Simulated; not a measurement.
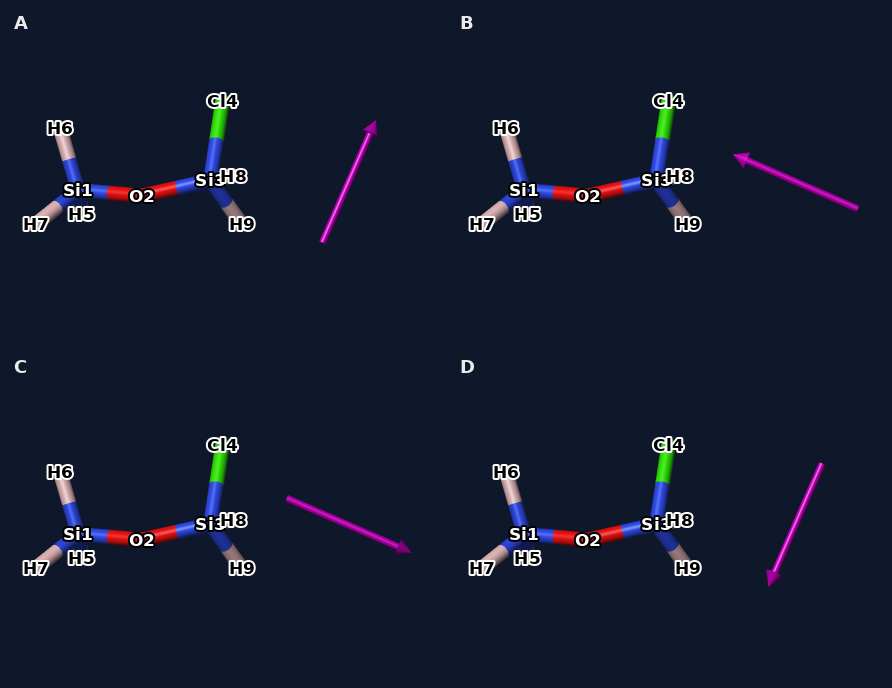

The same molecule four times, each with an arrow. Geometry: relaxed with PBE0-D4/def2-TZVP with one coordinate held away from its value at the minimum. Properties computed with RKS PBE0-D4/def2-TZVP.

> Which arrow points along the dipole moment, from the negative to the positive end?

D. The dipole moment is 1.01 D; it points from the side of Cl4 to the side of H7 (the outermost atoms at the two ends).

Run time: the run behind this (9 atoms in its input) took 6 s of wall time on 4 threads (processor not recorded). The program was a development build.
